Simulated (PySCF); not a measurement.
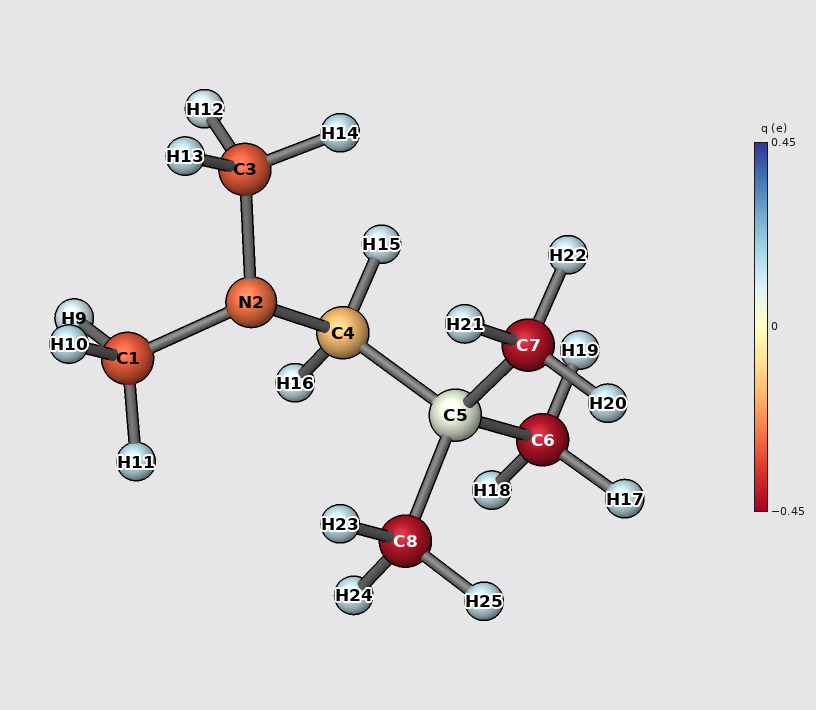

Atoms are coloured by their IAO charges. The computed structure is the end point of a PBE0-D3(BJ)/def2-SVP optimisation. No frequency run is at hand to confirm it as a minimum. Method: PBE0/pcSseg-1 in dimethylsulfoxide (IEF-PCM) (PySCF 2.14.0).

### Which atom carries the highest charge (most positive or least negative)?

H10, H11, H13, H14 (0.14 e).

### And the lowest?

C6, C7, C8 (−0.41 e).

Give the IAO charges atom by atom.

| atom | value (e) |
| --- | --- |
| C1 | −0.30 |
| N2 | −0.26 |
| C3 | −0.30 |
| C4 | −0.15 |
| C5 | 0.06 |
| C6 | −0.41 |
| C7 | −0.41 |
| C8 | −0.41 |
| H9 | 0.10 |
| H10 | 0.14 |
| H11 | 0.14 |
| H12 | 0.10 |
| H13 | 0.14 |
| H14 | 0.14 |
| H15 | 0.12 |
| H16 | 0.12 |
| H17 | 0.13 |
| H18 | 0.13 |
| H19 | 0.13 |
| H20 | 0.13 |
| H21 | 0.13 |
| H22 | 0.13 |
| H23 | 0.13 |
| H24 | 0.13 |
| H25 | 0.13 |

Cost: the PBE0/pcSseg-1 NMR shielding run behind this (25 atoms in its input) needed 45 s of wall time on one thread of Intel Xeon Platinum 8488C, with a peak memory of 1.2 GiB. The host was shared with other jobs.
